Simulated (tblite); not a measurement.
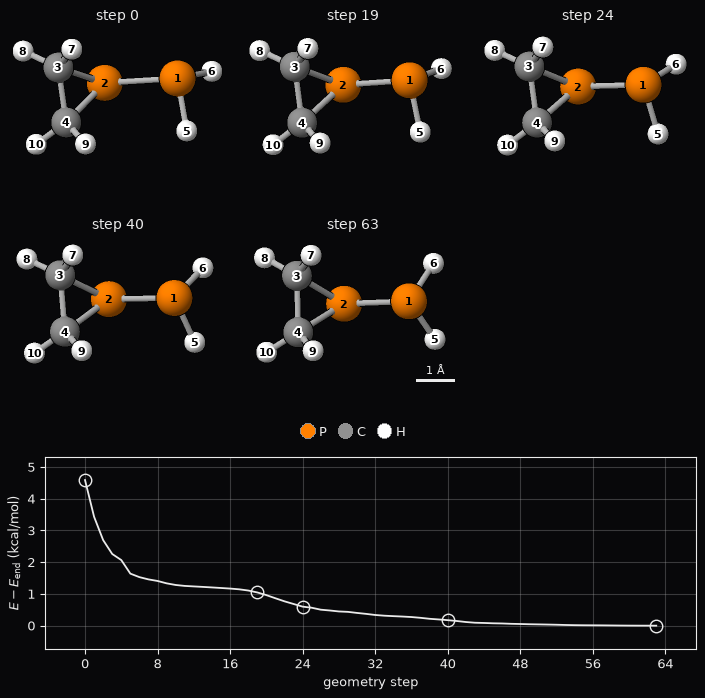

Frames of a relaxation of C$_{2}$H$_{6}$P$_{2}$, marked on the history of the run. A ball-and-stick model, seen face on.

All numbers below come from GFN2-xTB geometry optimisation, gas phase (tblite). 

Q: What happens along the run?

A: After 63 geometry steps the energy has fallen by 4.59 kcal/mol. H5 moves most after the best rigid fit: 0.77 Å. By element the largest moves are H 0.77 Å, P 0.40 Å, C 0.14 Å. Some distances before and after: P1–P2 2.294 → 2.172 Å, P2–C3 1.830 → 1.849 Å, C3–C4 1.476 → 1.495 Å, P1–H5 1.412 → 1.394 Å. Among the angles between lasting bonds that change: P2–P1–H5 98.5° → 93.8°, P2–P1–H6 97.7° → 93.8°, H5–P1–H6 95.4° → 92.0°. Groups turn about P1–P2 by about 50°. Cost: 0.25 s on 1 thread of Arm Neoverse V1, on a shared host. From step 0 to 19: H atoms move most (0.17 Å), energy −3.54 kcal/mol. From step 19 to 24: H5 moves most (0.23 Å), energy −0.45 kcal/mol. From step 24 to 40: H5 moves most (0.26 Å), energy −0.43 kcal/mol. From step 40 to 63: H atoms move most (0.21 Å), energy −0.17 kcal/mol.
